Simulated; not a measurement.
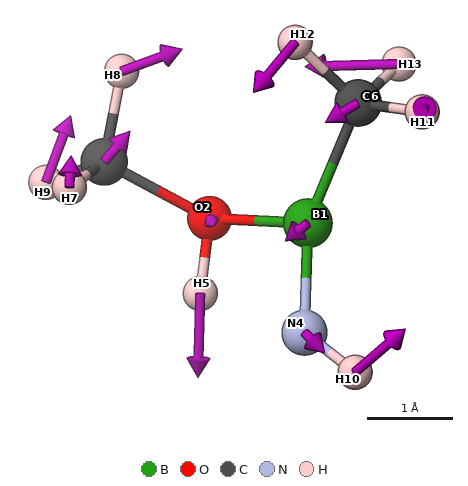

This is a relaxation of C2H8BNO (started from a transition state, displaced along its imaginary mode). The starting structure is drawn; purple arrows show the displacements, magnified 10 times. The two geometries are superimposed by the best rigid fit.

Style: ball-and-stick. Shown at a tilt.

All numbers below come from RKS PBE0-D4/def2-TZVP.

Input
```yaml
crystal:
  periodic: [false, false, false]
  atoms:
    - {symbol: B, position_ang: [-0.570241, -0.062602, -0.720980]}
    - {symbol: O, position_ang: [0.131253, -1.022824, 0.481207]}
    - {symbol: C, position_ang: [1.329551, -0.572949, 1.125300]}
    - {symbol: N, position_ang: [-0.346717, -0.846189, -1.755815]}
    - {symbol: H, position_ang: [0.347671, -1.601674, -0.174995]}
    - {symbol: C, position_ang: [-1.149782, 1.273347, -0.137187]}
    - {symbol: H, position_ang: [2.049171, -0.216363, 0.384760]}
    - {symbol: H, position_ang: [1.046679, 0.239703, 1.793087]}
    - {symbol: H, position_ang: [1.742940, -1.396745, 1.705210]}
    - {symbol: H, position_ang: [-0.666926, -0.660751, -2.683423]}
    - {symbol: H, position_ang: [-1.606911, 1.836588, -0.953990]}
    - {symbol: H, position_ang: [-0.388023, 1.921600, 0.311623]}
    - {symbol: H, position_ang: [-1.918666, 1.108759, 0.625205]}
basis:
  gaussian: {orbitals: def2-TZVP}
hamiltonian: {xc: pbe0, dispersion: d4}
relax: {f_tol: 0.005, max_steps: 200}
```

Launched with:
```bash
dft run in.yaml --threads 8 --pin off --events-out ev --progress --plain --max-ram 19148MiB
```

Atoms of which element are displaced furthest, and by how much?

Hydrogen: up to 0.12 Å, against 0.05 Å for carbon.

Describe the change and its energy.

The largest move after the best rigid fit is that of H13, 0.12 Å. By element the largest moves are H 0.12 Å, C 0.05 Å, B 0.04 Å, N 0.04 Å, O 0.02 Å. Some distances before and after: O2–H5 0.901 → 0.989 Å, B1–O2 1.691 → 1.651 Å, N4–H10 0.999 → 1.008 Å, B1–N4 1.317 → 1.325 Å. Bond angles that change, for instance: C3–O2–H5 109.2° → 112.1°, O2–B1–N4 98.6° → 101.5°, B1–N4–H10 124.4° → 121.8°. Over 10 geometry steps the energy falls by 21.0 kJ/mol. Largest force component: 3.6 eV/Å at the start, 0.003 eV/Å at the end.

The PBE0-D4/def2-TZVP run behind this (13 atoms in its input) needed 19 s (wall time) on 8 threads of Arm Neoverse V1. The host was shared with other jobs. The program was a development build.
